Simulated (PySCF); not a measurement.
```xyz
11
charge 0, multiplicity 1
Al    0.2133    0.3314    0.3224
C     0.9605    0.3073   -1.4775
N     0.9900   -0.5658    1.6402
N    -1.2518    1.2632    0.6836
H     1.4832   -0.6296   -1.6890
H     1.6843    1.1166   -1.6156
H     0.1879    0.4344   -2.2408
H     0.6844   -0.5942    2.5986
H     1.8191   -1.1250    1.5280
H    -1.6961    1.3463    1.5826
H    -1.7596    1.7984   -0.0008
```

What structure does this define?

Formula CH7AlN2. This geometry has Cs symmetry. Coordination: 1 Al trigonal planar; 1 C tetrahedral; 2 N trigonal planar.

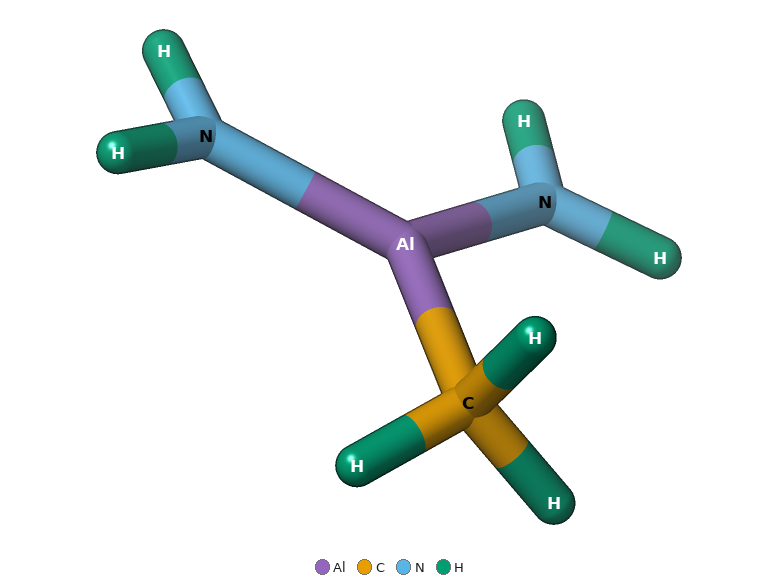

Simulated data, not a measurement (program: PySCF).

Run time: a run of the PBE-D4/def2-TZVPP calculation behind this (11 atoms in its input) took 16 s (wall time) on 4 threads of Arm Neoverse V1. The host was shared with other jobs.
